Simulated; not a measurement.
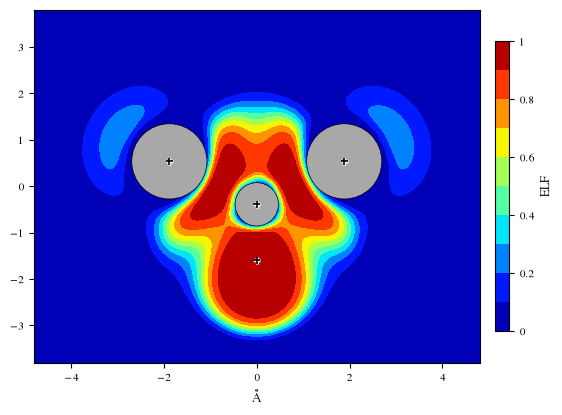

The ELF on a plane through atoms (crosses mark nuclei in the plane; grey discs cover the cores).

These are results of RKS PBE0-D4/def2-TZVPP, not measurements.

Candidates:
A. Al2BH5
B. H4OSn···NH3
C. CH7AsSi···CH4

Which system is this?

Candidate A: Al2BH5 on the plane of atoms Al3, B2 and H6, which holds Al, B and H. Al–B (2.10 Å): the ELF peaks at about 1 between the atoms; a covalent bond. B–H (1.21 Å): the ELF climbs to about 1 towards the hydrogen, as it does in any bond to H (a covalent bond by its length).

Run times: 3 timed runs behind this (PBE0-D4/def2-TZVPP) needed 1.5 to 2.9 s of wall time each, on 2 to 8 threads of Arm Neoverse V1 or Arm Neoverse V2. Shared hosts; development build.
